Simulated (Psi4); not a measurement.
# C2H2S (ethynethiol): a chain of runs

Aim: a structure relaxation (B3LYP/pcseg-1), then the harmonic vibrations, then the vertical excitations (TDA-B3LYP/pcseg-1) of C2H2S (ethynethiol). 

The results are computed with Psi4 1.11.

### 1 Starting point

The species is C2H2S (5 atoms), meant as a singlet with charge 0. SMILES: `C#CS`. The shape is that of a PBE0-D4/def2-TZVP optimisation. The run starts from this shape.

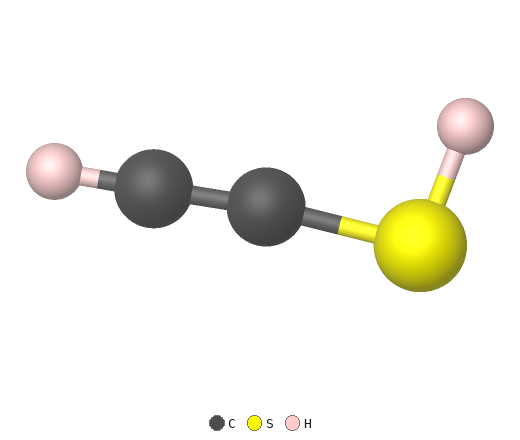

Viewed from a chosen angle; carbon dark grey, sulfur yellow, hydrogen pink.

### 2 A structure relaxation at B3LYP/pcseg-1 (density fitting) (run 1)

Contents of c2h2s.xyz:

```xyz
5
C2H2S
C     -1.196800    -0.342000     0.001900
C      0.000700    -0.223700     0.026100
S      1.678900    -0.197600     0.083400
H     -2.256800    -0.433400    -0.021800
H      1.823900     1.123100    -0.131000
```

Contents of job.py:

```python
import psi4

psi4.set_memory('1600 MB')
psi4.set_num_threads(1)
psi4.core.set_output_file('run.log', False)

with open('c2h2s.xyz') as f:
    atoms = ''.join(f.readlines()[2:])
molecule = psi4.geometry('0 1\n' + atoms + 'symmetry c1')

psi4.set_options({
    'geom_maxiter': 60,
})

result = psi4.optimize('b3lyp/pcseg-1')
print('E =', round(result, 9))
molecule.save_xyz_file('final.xyz', False)
```

Run with:

```bash
$ python job.py
```

run.log:

```text
[...]
  Running in c1 symmetry.
[...]
  Nuclear repulsion =   78.999381575899974
[...]
  Multiplicity = 1
[...]
  Nalpha       = 15
  Nbeta        = 15
[...]
    Number of basis functions: 56
[...]
   @DF-RKS iter   1:  -475.25405449896590   -1.31444e-01   1.13817e-02 ADIIS/DIIS
[...]
   @DF-RKS iter   8:  -475.51225703847530   -2.21689e-12   6.25751e-09 DIIS
[...]
  @DF-RKS Final Energy:  -475.51225703847530
   => Energetics <=
    Nuclear Repulsion Energy =             78.1642450362881078
    One-Electron Energy =                -807.9742010185061645
    Two-Electron Energy =                 284.3066169108815302
    DFT Exchange-Correlation Energy =     -30.0089179671387321
    Empirical Dispersion Energy =           0.0000000000000000
    VV10 Nonlocal Energy =                  0.0000000000000000
    Total Energy =                       -475.5122570384752976
[...]
 Multipole Moments:
 ------------------------------------------------------------------------------------
     Multipole            Electronic (a.u.)      Nuclear  (a.u.)        Total (a.u.)
 ------------------------------------------------------------------------------------
 L = 1.  Multiply by 2.5417464519 to convert [e a0] to [Debye]
 Dipole X            :          1.6207098           -1.6465947           -0.0258850
 Dipole Y            :         -0.6785852            1.0595693            0.3809841
 Dipole Z            :          0.1792318           -0.2461038           -0.0668721
 Magnitude           :                                                    0.3876736
[...]
  -Total Gradient:
     Atom            X                  Y                   Z
    ------   -----------------  -----------------  -----------------
       1        0.000041853918    -0.000043476604    -0.000003387655
       2       -0.000080251407     0.000076956255     0.000005923128
       3        0.000004778182    -0.000041363274    -0.000001113480
       4        0.000032274329    -0.000001278479     0.000001000198
       5        0.000007560553     0.000007043768    -0.000001875684
[...]
    Final optimized geometry and variables:
    Molecular point group: c1
    Full point group: C1
    Geometry (in Angstrom), charge = 0, multiplicity = 1:
    C           -1.886091556698    -0.130131646069    -0.049746951332
    C           -0.681755905457    -0.012205600231    -0.023745785002
    S            1.020055180710     0.017811294602     0.035890842280
    H           -2.952377840490    -0.220817525395    -0.074904728715
    H            1.167239313387     1.350560229192    -0.188624871549
[...]
```

On the terminal:

```text
Some dependencies such as QCElemental have not yet finished migration to pydantic v2. If issues are encountered please downgrade pydantic or upgrade QCElemental as appropriate
	Previous geometry is closer to target in internal coordinates, so using that one.

	Best geometry has RMS(Delta(q)) = 1.31e-04

Optimizer: Optimization complete!
E = -475.512257038
```

It took 11 s on 1 thread of Intel Xeon Platinum 8488C (Sapphire Rapids), shared host; peak memory 0.4 GiB.

Step by step:

```csv
step,energy from the first frame kept (eV),largest force (eV/Å)
0,0.0000,0.7233
1,-0.0140,0.1831
2,-0.0145,0.0620
3,-0.0145,0.0057
```

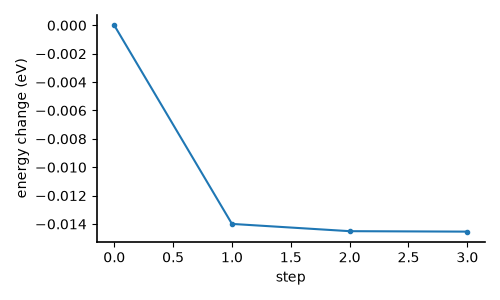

Energy along the run.

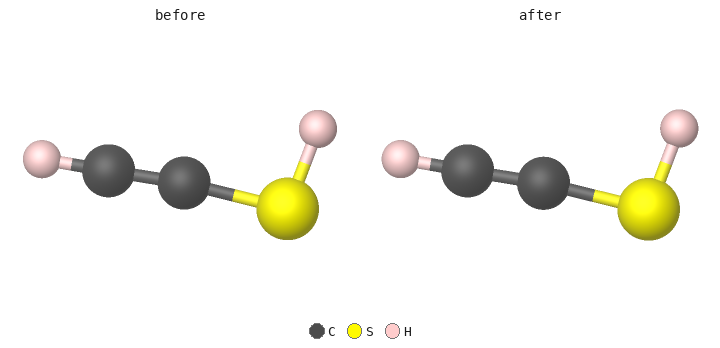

Before and after, at one scale.

After the run. Bond lengths: C1–C2 1.210 Å, C2–S3 1.703 Å, C1–H4 1.070 Å, S3–H5 1.360 Å. Angles: C1–C2–S3 175.4°, C2–C1–H4 179.3°, C2–S3–H5 96.9°.

### 3 The harmonic vibrations at B3LYP/pcseg-1 (density fitting) (run 2)

Contents of c2h2s.xyz:

```xyz
5
C2H2S
C     -1.215460    -0.344159    -0.000625
C     -0.011124    -0.226233     0.025376
S      1.690687    -0.196217     0.085013
H     -2.281746    -0.434845    -0.025783
H      1.837871     1.136532    -0.139503
```

Contents of run.py:

```python
import psi4

psi4.set_memory(1600000000)
psi4.set_num_threads(1)
psi4.set_output_file('output.dat', False)

with open('c2h2s.xyz') as f:
    atoms = ''.join(f.readlines()[2:])
molecule = psi4.geometry('0 1\n' + atoms + 'symmetry c1')

psi4.set_options({
    'basis': 'pcseg-1',
    't': 298.15,
    'rotational_symmetry_number': 1,
})

energy_value, wavefunction = psi4.frequency("b3lyp", molecule=molecule, return_wfn=True)
print('E =', round(energy_value, 9))
print('wavenumbers / cm^-1:', wavefunction.frequencies().np.round(1))
for k in ('ZPVE', 'ENTHALPY', 'GIBBS FREE ENERGY'):
    print(f'{k}: {psi4.variable(k):.8f} Eh')
for k, v in sorted(psi4.core.scalar_variables().items()):
    print(f'{k:45s} {v:18.10f}')
```

Run with:

```bash
$ python run.py
```

output.dat:

```text
[...]
  Running in c1 symmetry.
[...]
  Nuclear repulsion =   78.164241631673889
[...]
  Multiplicity = 1
[...]
  Nalpha       = 15
  Nbeta        = 15
[...]
    Number of basis functions: 56
[...]
   @DF-RKS iter   1:  -475.26193482810027   -1.77035e-01   1.12020e-02 ADIIS/DIIS
[...]
   @DF-RKS iter  11:  -475.51225691779501   -2.61480e-12   7.49094e-09 DIIS
[...]
    Orbital Energies [Eh]
    ---------------------
    Doubly Occupied:
       1A    -88.892021     2A    -10.209478     3A    -10.189087
       4A     -7.976376     5A     -5.945878     6A     -5.941776
       7A     -5.934843     8A     -0.817911     9A     -0.731081
      10A     -0.549222    11A     -0.491790    12A     -0.406677
      13A     -0.348980    14A     -0.294808    15A     -0.249101
[...]
  @DF-RKS Final Energy:  -475.51225691779501
   => Energetics <=
    Nuclear Repulsion Energy =             78.1628917012888138
    One-Electron Energy =                -807.9715640668200649
    Two-Electron Energy =                 284.3052737401590662
    DFT Exchange-Correlation Energy =     -30.0088582924228184
    Empirical Dispersion Energy =           0.0000000000000000
    VV10 Nonlocal Energy =                  0.0000000000000000
    Total Energy =                       -475.5122569177950140
[...]
  -Total Gradient:
     Atom            X                  Y                   Z
    ------   -----------------  -----------------  -----------------
       1        0.000010006783    -0.000040554589    -0.000057885822
       2       -0.000081113228     0.000081323439     0.000011212363
       3       -0.000003652410    -0.000196308659     0.000035531267
       4        0.000064754989    -0.000001936271     0.000038355363
       5        0.000016211373     0.000155368489    -0.000026650592
[...]
  ==> Harmonic Vibrational Analysis <==
[...]
  Freq [cm^-1]                 288.6868            348.8197            571.1927
[...]
  IR activ [km/mol]            10.4968              8.1563             58.6026
[...]
  Freq [cm^-1]                 710.4279            712.9444            968.4194
[...]
  IR activ [km/mol]             0.3476             30.9075             13.0175
[...]
  Freq [cm^-1]                2165.9303           2640.6087           3475.5242
[...]
  IR activ [km/mol]            15.7200              2.8357             96.8612
[...]
  Total E_0, Enthalpy at 0 [K]                                                         -475.48518659 [Eh]
[...]
  Total H, Enthalpy at  298.15 [K]                                                     -475.48017822 [Eh]
[...]
  Total G, Gibbs energy at  298.15 [K]                                                 -475.51016565 [Eh]
[...]
```

The script printed:

```text
Warning: used thermodynamics relations inappropriate for low-frequency modes: ['288.6868' '348.8197' '571.1927']
E = -475.512257039
wavenumbers / cm^-1: [ 288.7  348.8  571.2  710.4  712.9  968.4 2165.9 2640.6 3475.5]
ZPVE: 0.02707045 Eh
ENTHALPY: -475.48017822 Eh
GIBBS FREE ENERGY: -475.51016565 Eh
CURRENT ENERGY                                   -475.5122570387
CURRENT REFERENCE ENERGY                         -475.5122570387
DD SOLVATION ENERGY                                 0.0000000000
DFT FUNCTIONAL TOTAL ENERGY                      -475.5122570387
DFT TOTAL ENERGY                                 -475.5122570387
DFT VV10 ENERGY                                     0.0000000000
DFT XC ENERGY                                     -30.0089180385
ENTHALPY                                         -475.4801782173
ENTHALPY CORRECTION                                 0.0320788214
FINDIF NUMBER                                      25.0000000000
GIBBS FREE ENERGY                                -475.5101656502
GIBBS FREE ENERGY CORRECTION                        0.0020913885
GRID ELECTRONS ALPHA                               15.0000043356
GRID ELECTRONS BETA                                15.0000043356
GRID ELECTRONS TOTAL                               30.0000086712
NUCLEAR REPULSION ENERGY                           78.1642416317
ONE-ELECTRON ENERGY                              -807.9741981200
PCM POLARIZATION ENERGY                             0.0000000000
PE ENERGY                                           0.0000000000
SCF ITERATION ENERGY                             -475.5122570387
SCF ITERATIONS                                     11.0000000000
SCF TOTAL ENERGY                                 -475.5122570387
THERMAL ENERGY                                   -475.4811224019
THERMAL ENERGY CORRECTION                           0.0311346368
TWO-ELECTRON ENERGY                               284.3066174882
ZERO K ENTHALPY                                  -475.4851865891
ZPVE                                                0.0270704495
```

It took 70 s on 1 thread of Intel Xeon Platinum 8488C (Sapphire Rapids), shared host; peak memory 0.39 GiB.

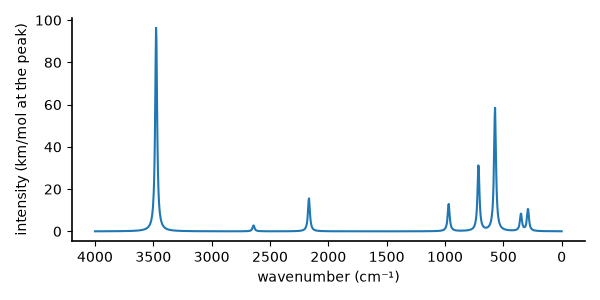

Harmonic infrared spectrum, unscaled, lines broadened by 10 cm⁻¹.

### 4 The vertical excitations at TDA-B3LYP/pcseg-1 (density fitting, save jk yes) (run 3)

Contents of calc.dat:

```
memory 1600 MB

molecule m {
  0 1
  C     -1.215460    -0.344159    -0.000625
  C     -0.011124    -0.226233     0.025376
  S      1.690687    -0.196217     0.085013
  H     -2.281746    -0.434845    -0.025783
  H      1.837871     1.136532    -0.139503
}

set {
  basis   pcseg-1
  save_jk true
}

from psi4.driver.procrouting.response.scf_response import tdscf_excitations
E, wfn = energy('b3lyp', return_wfn=True)
states = tdscf_excitations(wfn, states=6, tda=True)
```

Run with:

```bash
$ psi4 -i calc.dat -o calc.out -n 1
```

calc.out:

```text
[...]
  Running in c1 symmetry.
[...]
  Nuclear repulsion =   78.164241631673889
[...]
  Multiplicity = 1
[...]
  Nalpha       = 15
  Nbeta        = 15
[...]
    Number of basis functions: 56
[...]
   @DF-RKS iter   1:  -475.26193482799795   -1.77035e-01   1.12020e-02 DIIS/ADIIS
[...]
   @DF-RKS iter   9:  -475.51225703854749   -3.37337e-09   1.52899e-07 DIIS
[...]
    Orbital Energies [Eh]
    ---------------------
    Doubly Occupied:
       1A    -88.892004     2A    -10.209479     3A    -10.189091
       4A     -7.976367     5A     -5.945869     6A     -5.941766
       7A     -5.934834     8A     -0.817926     9A     -0.731093
      10A     -0.549229    11A     -0.491816    12A     -0.406677
      13A     -0.348981    14A     -0.294810    15A     -0.249103
[...]
  @DF-RKS Final Energy:  -475.51225703854749
   => Energetics <=
    Nuclear Repulsion Energy =             78.1642416316738888
    One-Electron Energy =                -807.9742167224867444
    Two-Electron Energy =                 284.3066359863390744
    DFT Exchange-Correlation Energy =     -30.0089179340737608
    Empirical Dispersion Energy =           0.0000000000000000
    VV10 Nonlocal Energy =                  0.0000000000000000
    Total Energy =                       -475.5122570385474887
[...]
 Multipole Moments:
 ------------------------------------------------------------------------------------
     Multipole            Electronic (a.u.)      Nuclear  (a.u.)        Total (a.u.)
 ------------------------------------------------------------------------------------
 L = 1.  Multiply by 2.5417464519 to convert [e a0] to [Debye]
 Dipole X            :          1.6207024           -1.6465948           -0.0258923
 Dipole Y            :         -0.6785852            1.0595694            0.3809842
 Dipole Z            :          0.1792317           -0.2461043           -0.0668725
 Magnitude           :                                                    0.3876742
[...]
**********                               WARNING                                **********
**********       The names of excited state variables changed between 1.5       **********
[...]
                                    Excitation Energy         Total Energy        Oscillator Strength             Rotatory Strength
[...]
Excited State    1 (1 A):   0.17941 au   253.96 nm f = 0.0001
[...]
Excited State    3 (1 A):   0.23371 au   194.96 nm f = 0.0012
[...]
Excited State    4 (1 A):   0.23925 au   190.44 nm f = 0.0000
[...]
Excited State    5 (1 A):   0.26448 au   172.28 nm f = 0.0003
[...]
Excited State    6 (1 A):   0.27201 au   167.51 nm f = 0.1412
[...]
```

Run time: 8.1 s. Hardware: 1 thread of Intel Xeon Platinum 8488C (Sapphire Rapids), shared host; peak memory 0.37 GiB.

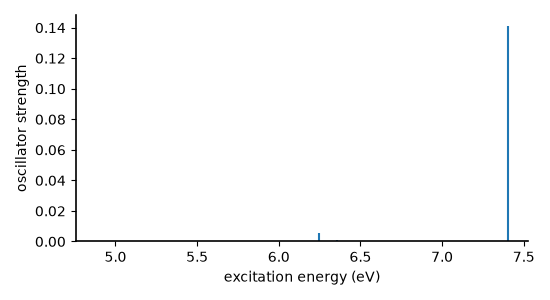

Vertical excitations as sticks.

The roots found:

```csv
excited state,energy (eV),strength,label
1,4.882,0.0001,A 1
2,6.249,0.0055,A 1
3,6.360,0.0012,A 1
4,6.510,0.0000,A 1
5,7.197,0.0003,A 1
6,7.402,0.1412,A 1
```

### 5 Summary of results

| quantity | value |
| --- | --- |
| run 1, B3LYP/pcseg-1: total energy at the end | -475.51226 Eh |
| run 1, B3LYP/pcseg-1: dipole moment | 0.99 D |
| run 1, B3LYP/pcseg-1: HOMO energy | -6.78 eV |
| run 1, B3LYP/pcseg-1: LUMO energy | -0.54 eV |
| run 1, B3LYP/pcseg-1: HOMO–LUMO gap | 6.24 eV |
| run 2, B3LYP/pcseg-1: lowest harmonic wavenumber | 289 cm⁻¹ |
| run 2, B3LYP/pcseg-1: highest harmonic wavenumber | 3476 cm⁻¹ |
| run 2, B3LYP/pcseg-1: zero-point energy | 71.1 kJ/mol |
| run 2, B3LYP/pcseg-1: ideal-gas entropy at 298.15 K (symmetry number 1 as used) | 63.1 cal/(mol K) |
| run 3, TDA-B3LYP/pcseg-1: ground-state or mean-field energy | -475.51226 Eh |
| run 3, TDA-B3LYP/pcseg-1: dipole moment (B3LYP Kohn–Sham density) | 0.99 D |
| run 3, TDA-B3LYP/pcseg-1: HOMO energy (B3LYP Kohn–Sham orbitals) | -6.78 eV |
| run 3, TDA-B3LYP/pcseg-1: LUMO energy (B3LYP Kohn–Sham orbitals) | -0.54 eV |
| run 3, TDA-B3LYP/pcseg-1: HOMO–LUMO gap (B3LYP Kohn–Sham orbitals) | 6.24 eV |
| run 3, TDA-B3LYP/pcseg-1: lowest excitation energy | 4.88 eV |

What this shows: The optimisation (run 1, B3LYP/pcseg-1) took 4 steps and changed the energy by -0.015 eV. All 9 modes (run 2, B3LYP/pcseg-1) are real, so the shape is a minimum at this level. The brightest of the 6 transitions from the ground state lies at 7.40 eV (168 nm, f = 0.141); the lowest, at 4.88 eV, has f = 0.000. Roots above 6.8 eV lie over the negative of the HOMO energy, where those of Rydberg kind are poorly described; valence roots are less touched.
